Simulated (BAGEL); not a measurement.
# GeSiH6 (SMILES [SiH3][GeH3]): B3LYP/cc-pVDZ (density fitting with qzvpp-jkfit)

What is the energy change on altering one bond length of GeSiH6 at B3LYP/cc-pVDZ (density fitting with qzvpp-jkfit)? 

The results are computed with BAGEL 1.2.2.

2 further runs of the same task are left out: 2 set aside as unsound or not needed.

## Step 1: The system as given

GeSiH6: 8 atoms, total charge 0, spin state singlet. As SMILES, `[SiH3][GeH3]`. Geometry: relaxed at PBE0-D4/def2-TZVP.

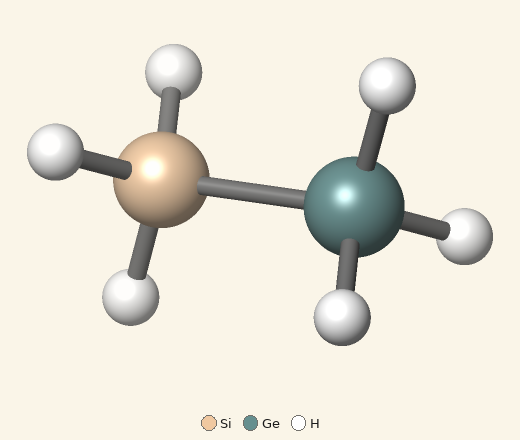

The structure, seen from a chosen angle (silicon light orange, germanium teal, hydrogen white).

## Step 2: The energy at B3LYP/cc-pVDZ (density fitting with qzvpp-jkfit)

Contents of calc.json:

```json
{ "bagel" : [

{
  "title" : "molecule",
  "basis" : "cc-pvdz.json",
  "df_basis" : "qzvpp-jkfit",
  "angstrom" : "true",
  "geometry" : [
    { "atom" : "Si", "xyz" : [   -0.516700,    0.386500,   -1.010200 ] },
    { "atom" : "Ge", "xyz" : [    0.529700,   -0.393800,    0.977400 ] },
    { "atom" : "H", "xyz" : [   -1.894900,    0.857200,   -0.710900 ] },
    { "atom" : "H", "xyz" : [   -0.590800,   -0.708400,   -2.013300 ] },
    { "atom" : "H", "xyz" : [    0.260800,    1.514500,   -1.587400 ] },
    { "atom" : "H", "xyz" : [    0.619100,    0.733600,    2.019400 ] },
    { "atom" : "H", "xyz" : [    1.954300,   -0.890500,    0.679100 ] },
    { "atom" : "H", "xyz" : [   -0.269300,   -1.556200,    1.590100 ] }
  ]
},
{
  "title" : "ks",
  "xc_func" : "b3lyp"
},
{
  "title" : "print",
  "file" : "orbitals.molden",
  "orbitals" : "true"
}

]}
```

The basis set cc-pVDZ is read from a file made from the Basis Set Exchange's data (not shown).

Command:

```
$ BAGEL_NUM_THREADS=1 BAGEL calc.json > calc.out
```

Output:

```text
* using 1 threads per process

  ===============================================================
  ===============================================================

  *** Geometry ***

  { "atom" : "Si", "xyz" : [     -0.976421,      0.730379,     -1.909001 ] },
  { "atom" : "Ge", "xyz" : [      1.000988,     -0.744174,      1.847018 ] },
  { "atom" : "H", "xyz" : [     -3.580842,      1.619873,     -1.343406 ] },
  { "atom" : "H", "xyz" : [     -1.116450,     -1.338682,     -3.804586 ] },
  { "atom" : "H", "xyz" : [      0.492841,      2.861990,     -2.999751 ] },
  { "atom" : "H", "xyz" : [      1.169929,      1.386303,      3.816113 ] },
  { "atom" : "H", "xyz" : [      3.693092,     -1.682801,      1.283313 ] },
  { "atom" : "H", "xyz" : [     -0.508903,     -2.940792,      3.004854 ] },

  Number of auxiliary basis functions:      502

  Since a DF basis is specified, we compute 2- and 3-index integrals:
    o Being stored without compression. Storage requirement is 0.023 GB

  Number of basis functions:       75
  Number of electrons      :       52

    * METHOD: MOLECULE                             0.20

  *** Kohn-Sham DFT ***

    * Removing 12230 points whose weight is below 1.00e-10
    * Grid points: 107018

  === Nuclear Repulsion ===
   172.8483541944

       - DIIS with orbital gradients will be used.

  === KS iteration (b3lyp / cc-pvdz.json) ===
      0      -2351.67916016          0.06649863           0.31
      1      -2252.35462875          0.18757163           0.28
      2      -2279.53494025          0.12722168           0.28
      3      -2353.52674292          0.07203055           0.28
      4      -2355.96263118          0.07348293           0.28
      5      -2369.38119549          0.03421170           0.28
      6      -2365.28747731          0.07172718           0.29
      7      -2369.83410802          0.02209252           0.28
      8      -2369.63949732          0.02820769           0.28
      9      -2370.07106248          0.00904943           0.28
     10      -2370.12153213          0.00138238           0.28
     11      -2370.12261785          0.00022340           0.28
     12      -2370.12263960          0.00006069           0.29
     13      -2370.12264125          0.00001101           0.28
     14      -2370.12264132          0.00000207           0.28
     15      -2370.12264132          0.00000053           0.28
     16      -2370.12264132          0.00000028           0.28
     17      -2370.12264132          0.00000003           0.28
     18      -2370.12264132          0.00000001           0.28
    * SCF iteration converged.

    * Permanent dipole moment:
           (    0.019304,    -0.014056,     0.036511) a.u.

    * METHOD: KS                                   5.88

    * METHOD: PRINT                                0.01

  ===============================================================
```

Run time: 6.3 s. Hardware: 1 thread of Arm Neoverse V2, shared host; peak memory 0.41 GiB.

## Step 3: The distorted shape, same level

Contents of job.json:

```json
{ "bagel": [

{
  "title": "molecule",
  "basis": "cc-pvdz.json",
  "df_basis": "qzvpp-jkfit",
  "angstrom": true,
  "geometry": [
    { "atom": "Si", "xyz": [   -0.905431,   -0.177473,   -0.721614 ] },
    { "atom": "Ge", "xyz": [    0.140969,   -0.957773,    1.265986 ] },
    { "atom": "H", "xyz": [   -2.283631,    0.293227,   -0.422314 ] },
    { "atom": "H", "xyz": [   -0.979531,   -1.272373,   -1.724714 ] },
    { "atom": "H", "xyz": [    0.260800,    1.514500,   -1.587400 ] },
    { "atom": "H", "xyz": [    0.230369,    0.169627,    2.307986 ] },
    { "atom": "H", "xyz": [    1.565569,   -1.454473,    0.967686 ] },
    { "atom": "H", "xyz": [   -0.658031,   -2.120173,    1.878686 ] }
  ]
},
{
  "title": "ks",
  "xc_func": "b3lyp"
},
{
  "title": "print",
  "file": "orbitals.molden",
  "orbitals": true
}

]}
```

The basis set cc-pVDZ is read from a file made from the Basis Set Exchange's data (not shown).

Command:

```
$ BAGEL_NUM_THREADS=1 BAGEL job.json > job.out
```

Output:

```text
* using 1 threads per process

  ===============================================================
  ===============================================================

  *** Geometry ***

  { "atom" : "Si", "xyz" : [     -1.711017,     -0.335375,     -1.363653 ] },
  { "atom" : "Ge", "xyz" : [      0.266393,     -1.809929,      2.392367 ] },
  { "atom" : "H", "xyz" : [     -4.315437,      0.554119,     -0.798058 ] },
  { "atom" : "H", "xyz" : [     -1.851045,     -2.404436,     -3.259237 ] },
  { "atom" : "H", "xyz" : [      0.492841,      2.861990,     -2.999751 ] },
  { "atom" : "H", "xyz" : [      0.435334,      0.320549,      4.361461 ] },
  { "atom" : "H", "xyz" : [      2.958497,     -2.748556,      1.828662 ] },
  { "atom" : "H", "xyz" : [     -1.243498,     -4.006546,      3.550202 ] },

  Number of auxiliary basis functions:      502

  Since a DF basis is specified, we compute 2- and 3-index integrals:
    o Being stored without compression. Storage requirement is 0.023 GB

  Number of basis functions:       75
  Number of electrons      :       52

    * METHOD: MOLECULE                             0.21

  *** Kohn-Sham DFT ***

    * Removing 11734 points whose weight is below 1.00e-10
    * Grid points: 107514

  === Nuclear Repulsion ===
   170.2569022182

       - DIIS with orbital gradients will be used.

  === KS iteration (b3lyp / cc-pvdz.json) ===
      0      -2352.00129744          0.06428497           0.31
      1      -2252.53061793          0.18817713           0.28
      2      -2280.63151071          0.12319846           0.28
      3      -2352.44648526          0.06672279           0.28
      4      -2356.47094823          0.07314602           0.28
      5      -2367.15203933          0.06549738           0.28
      6      -2365.09933311          0.07424911           0.28
      7      -2369.59525103          0.02643282           0.28
      8      -2369.71998048          0.02170969           0.28
      9      -2369.97550867          0.00953611           0.28
     10      -2370.04768732          0.00257106           0.28
     11      -2370.05360994          0.00058450           0.28
     12      -2370.05386591          0.00011498           0.28
     13      -2370.05387220          0.00001100           0.28
     14      -2370.05387227          0.00000412           0.28
     15      -2370.05387228          0.00000060           0.28
     16      -2370.05387228          0.00000022           0.28
     17      -2370.05387228          0.00000012           0.28
     18      -2370.05387228          0.00000003           0.28
     19      -2370.05387228          0.00000000           0.28
    * SCF iteration converged.

    * Permanent dipole moment:
           (    0.205460,     0.353007,    -0.218476) a.u.

    * METHOD: KS                                   6.08

    * METHOD: PRINT                                0.01

  ===============================================================
```

It took 6.6 s on 1 thread of Arm Neoverse V2, shared host; peak memory 0.42 GiB.

## Step 4: Outcome

Level: B3LYP/cc-pVDZ (density fitting with qzvpp-jkfit).

| quantity | value |
| --- | --- |
| first shape: total energy | -2370.12264 Eh |
| first shape: dipole moment | 0.11 D |
| first shape: HOMO energy | -8.03 eV |
| first shape: LUMO energy | 0.44 eV |
| first shape: HOMO–LUMO gap | 8.48 eV |
| distorted shape: total energy | -2370.05387 Eh |
| distorted shape: dipole moment | 1.18 D |
| distorted shape: HOMO energy | -7.59 eV |
| distorted shape: LUMO energy | -1.82 eV |
| distorted shape: HOMO–LUMO gap | 5.77 eV |
| energy change with the Si1–H5 bond stretched from 1.487 to 2.230 Å | 1.871 eV |

What this shows: With the Si1–H5 bond stretched from 1.487 to 2.230 Å the energy rises by 1.87 eV (181 kJ/mol). The first shape isn't relaxed at this level, so the change isn't measured from a minimum.
